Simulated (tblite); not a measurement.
Frequency calculation of C3H4O (charge +1)

System: C3H4O, charge +1, multiplicity 2.
Method: GFN2-xTB harmonic vibrations, gas phase (tblite 0.8.0).

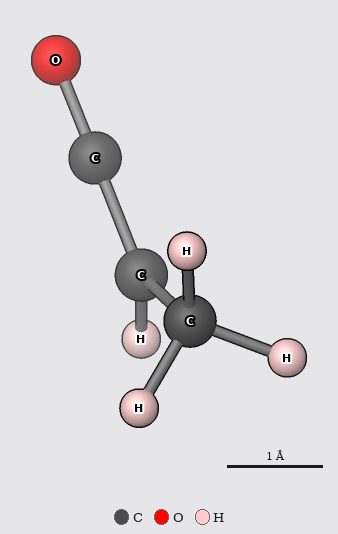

The structure (ball-and-stick view, seen at an oblique angle). Bond lengths as drawn: C–C 1.34 to 1.45 Å, C–H 1.09 to 1.10 Å and C–O 1.13 Å.

### The input
```
{"job": {"kind": "ir", "xc": "GFN2-xTB", "basis": "xTB"}, "charge": 1, "multiplicity": 2}
C     -1.153472     0.557337    -0.118516
C      0.149083    -0.024732    -0.387597
C      1.253861     0.149491     0.359258
O      2.193231     0.280801     0.972470
H     -1.917242    -0.236556    -0.069767
H     -1.498761     1.128224    -0.996459
H     -1.186805     1.175775     0.775352
H      0.270788    -0.662931    -1.262770
```

The first line tells a small driver script what to run in tblite; the rest is the geometry in Å.

Launched with:
```bash
OMP_NUM_THREADS=1 python <driver script> task.json out
```

### Log
```
mode    cm-1     km/mol
  1     156.6     13.49
  2     189.8      1.82
  3     424.5     11.29
  4     590.8     10.90
  5     659.6     44.24
  6     876.6     23.92
  7     913.6     27.65
  8    1044.1      1.87
  9    1144.4     10.86
 10    1268.0    265.35
 11    1279.8     54.02
 12    1347.4     14.57
 13    1423.6     23.78
 14    2286.9    795.32
 15    2826.6     80.17
 16    2893.5     95.50
 17    2968.4     69.17
 18    3058.9      8.49
ZPE 151.645  H(298)-E 166.795  G(298)-E 79.584 kJ/mol  S 292.51 J/(mol K)
```

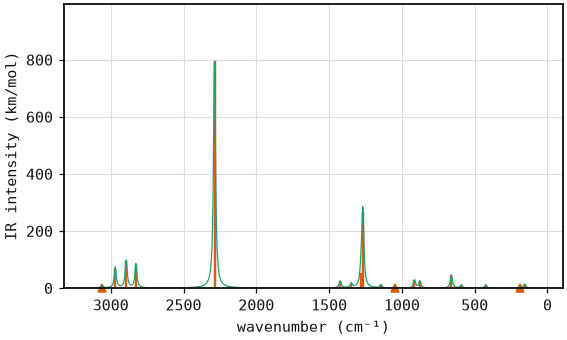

Harmonic infrared spectrum, unscaled: sticks (degenerate modes added up, dark ones marked on the axis) with a Lorentzian envelope of 16 cm⁻¹ full width, scaled to the tallest stick. 18 modes from 157 to 3059 cm⁻¹, none imaginary. The strongest line is at 2287 cm⁻¹ (795 km/mol).

### Results in brief

```json
{"quantity": "outcome", "value": "converged"}
{"quantity": "total energy", "value": "−325.8323 eV"}
{"quantity": "zero-point energy", "value": "36.2440 kcal/mol"}
{"quantity": "hardware", "value": "1 CPU thread, shared host"}
{"quantity": "peak memory", "value": "0.6 GiB"}
```

The GFN2-xTB harmonic vibrations run behind this (8 atoms in its input) took 0.14 s of wall time on one thread of Arm Neoverse V1. The machine was shared with other jobs, which can slow a run.
